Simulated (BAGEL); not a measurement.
**BNH4 (SMILES [H]B([H])N): RI-MP2/def2-TZVPP (density fitting with qzvpp-jkfit)**

What is the energy change on altering one bond length of BNH4 at RI-MP2/def2-TZVPP (density fitting with qzvpp-jkfit)? 

The results are computed with BAGEL 1.2.2.

1 further run of the same task is left out (it didn't finish).

## 1. Starting point

BNH4 has 6 atoms, charge 0, and is taken as a singlet. As SMILES, `[H]B([H])N`. Geometry: relaxed at GFN2-xTB.

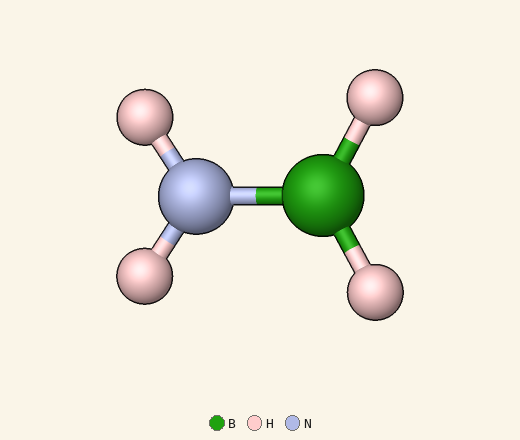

Viewed from a chosen angle; boron green, hydrogen pink, nitrogen light blue.

## 2. The energy at RI-MP2/def2-TZVPP (density fitting with qzvpp-jkfit)

Contents of input.json:

```json
{ "bagel" : [

{
  "title" : "molecule",
  "basis" : "tzvpp",
  "df_basis" : "qzvpp-jkfit",
  "angstrom" : true,
  "geometry" : [
    { "atom" : "B", "xyz" : [       0.341950,       0.595150,       0.003650 ] },
    { "atom" : "H", "xyz" : [       1.330110,       0.674300,       0.627440 ] },
    { "atom" : "H", "xyz" : [      -0.078600,       1.496820,      -0.614110 ] },
    { "atom" : "N", "xyz" : [      -0.345390,      -0.598720,      -0.003870 ] },
    { "atom" : "H", "xyz" : [      -1.199300,      -0.750580,      -0.515060 ] },
    { "atom" : "H", "xyz" : [      -0.048780,      -1.416960,       0.501960 ] }
  ]
},

{
  "title" : "hf"
},

{
  "title" : "mp2",
  "ncore" : 2
}

]}
```

On the command line:

```bash
$ BAGEL_NUM_THREADS=1 BAGEL input.json > input.out
```

Log:

```text
* using 1 threads per process

  ===============================================================
  ===============================================================

  *** Geometry ***

  { "atom" : "B", "xyz" : [      0.646192,      1.124671,      0.006898 ] },
  { "atom" : "H", "xyz" : [      2.513544,      1.274242,      1.185690 ] },
  { "atom" : "H", "xyz" : [     -0.148532,      2.828580,     -1.160500 ] },
  { "atom" : "N", "xyz" : [     -0.652693,     -1.131417,     -0.007313 ] },
  { "atom" : "H", "xyz" : [     -2.266349,     -1.418391,     -0.973322 ] },
  { "atom" : "H", "xyz" : [     -0.092181,     -2.677666,      0.948567 ] },

  Number of auxiliary basis functions:      224

  Since a DF basis is specified, we compute 2- and 3-index integrals:
    o Being stored without compression. Storage requirement is 0.025 GB

  Number of basis functions:      118
  Number of electrons      :       16

    * METHOD: MOLECULE                             0.08

  *** RHF ***

  === Nuclear Repulsion ===
    32.5354765644

      * DIIS with orbital gradients will be used.

  === RHF iteration (tzvpp) ===
      0        -81.39928658          0.02087539           0.02
      1        -81.48960657          0.01209327           0.02
      2        -81.52817406          0.00157745           0.02
      3        -81.52913534          0.00017226           0.02
      4        -81.52914661          0.00004289           0.02
      5        -81.52914750          0.00000756           0.02
      6        -81.52914753          0.00000154           0.02
      7        -81.52914753          0.00000030           0.02
      8        -81.52914753          0.00000008           0.02
      9        -81.52914753          0.00000003           0.02
     10        -81.52914753          0.00000001           0.02
    * SCF iteration converged.

    * Permanent dipole moment:
           (    0.337408,     0.584852,     0.003641) a.u.

    * METHOD: HF                                   0.27

  *** RHF ***

  === Nuclear Repulsion ===
    32.5354765644

      * DIIS with orbital gradients will be used.

  === RHF iteration (tzvpp) ===
      0        -81.52914753          0.00000000           0.01
    * SCF iteration converged.

    * Permanent dipole moment:
           (    0.337408,     0.584852,     0.003641) a.u.

  === DF-MP2 calculation ===

    * freezing 2 orbitals
    * 3-index integral transformation done
    * assembly done

      MP2 correlation energy:   -0.3259772340      0.01

      MP2 total energy:        -81.8551247665

    * METHOD: MP2                                  0.06

  ===============================================================
```

Wall time 0.58 s (1 thread of Arm Neoverse V2, shared host).

## 3. The distorted shape

Contents of input.json:

```json
{ "bagel" : [

{
  "title" : "molecule",
  "basis" : "tzvpp",
  "df_basis" : "qzvpp-jkfit",
  "angstrom" : true,
  "geometry" : [
    { "atom" : "B", "xyz" : [    0.045529,    0.571407,   -0.183470 ] },
    { "atom" : "H", "xyz" : [    1.330110,    0.674300,    0.627440 ] },
    { "atom" : "H", "xyz" : [   -0.375021,    1.473077,   -0.801230 ] },
    { "atom" : "N", "xyz" : [   -0.641811,   -0.622463,   -0.190990 ] },
    { "atom" : "H", "xyz" : [   -1.495721,   -0.774323,   -0.702180 ] },
    { "atom" : "H", "xyz" : [   -0.345201,   -1.440703,    0.314840 ] }
  ]
},
{
  "title" : "hf"
},
{
  "title" : "mp2",
  "ncore" : 2
}

]}
```

On the command line:

```bash
$ BAGEL_NUM_THREADS=1 BAGEL input.json > input.out
```

Log:

```text
* using 1 threads per process

  ===============================================================
  ===============================================================

  *** Geometry ***

  { "atom" : "B", "xyz" : [      0.086037,      1.079803,     -0.346708 ] },
  { "atom" : "H", "xyz" : [      2.513544,      1.274242,      1.185690 ] },
  { "atom" : "H", "xyz" : [     -0.708687,      2.783712,     -1.514105 ] },
  { "atom" : "N", "xyz" : [     -1.212847,     -1.176285,     -0.360919 ] },
  { "atom" : "H", "xyz" : [     -2.826503,     -1.463258,     -1.326928 ] },
  { "atom" : "H", "xyz" : [     -0.652335,     -2.722534,      0.594961 ] },

  Number of auxiliary basis functions:      224

  Since a DF basis is specified, we compute 2- and 3-index integrals:
    o Being stored without compression. Storage requirement is 0.025 GB

  Number of basis functions:      118
  Number of electrons      :       16

    * METHOD: MOLECULE                             0.08

  *** RHF ***

  === Nuclear Repulsion ===
    31.7446674700

      * DIIS with orbital gradients will be used.

  === RHF iteration (tzvpp) ===
      0        -81.36457624          0.02071047           0.02
      1        -81.45823978          0.01214660           0.02
      2        -81.49811488          0.00156587           0.02
      3        -81.49923144          0.00015961           0.02
      4        -81.49924445          0.00003992           0.02
      5        -81.49924530          0.00001004           0.02
      6        -81.49924536          0.00000255           0.02
      7        -81.49924536          0.00000065           0.02
      8        -81.49924536          0.00000017           0.02
      9        -81.49924536          0.00000009           0.02
     10        -81.49924536          0.00000002           0.02
     11        -81.49924536          0.00000000           0.02
    * SCF iteration converged.

    * Permanent dipole moment:
           (    0.583631,     0.629466,     0.149981) a.u.

    * METHOD: HF                                   0.29

  *** RHF ***

  === Nuclear Repulsion ===
    31.7446674700

      * DIIS with orbital gradients will be used.

  === RHF iteration (tzvpp) ===
      0        -81.49924536          0.00000000           0.02
    * SCF iteration converged.

    * Permanent dipole moment:
           (    0.583631,     0.629466,     0.149981) a.u.

  === DF-MP2 calculation ===

    * freezing 2 orbitals
    * 3-index integral transformation done
    * assembly done

      MP2 correlation energy:   -0.3260777985      0.01

      MP2 total energy:        -81.8253231609

    * METHOD: MP2                                  0.06

  ===============================================================
```

Run time: 0.6 s. Hardware: 1 thread of Arm Neoverse V2, shared host.

## 4. Outcome

At RI-MP2/def2-TZVPP (density fitting with qzvpp-jkfit), 2 core orbitals frozen:

| quantity | value |
| --- | --- |
| first shape: total energy | -81.85512 Eh |
| first shape: correlation energy (2 core orbitals frozen) | -326.0 mEh |
| distorted shape: total energy | -81.82532 Eh |
| distorted shape: correlation energy (2 core orbitals frozen) | -326.1 mEh |
| energy change with the B1–H2 bond stretched from 1.171 to 1.523 Å | 0.811 eV |

In words: With the B1–H2 bond stretched from 1.171 to 1.523 Å the energy rises by 0.81 eV (18.7 kcal/mol). The first shape isn't relaxed at this level, so the change isn't measured from a minimum.
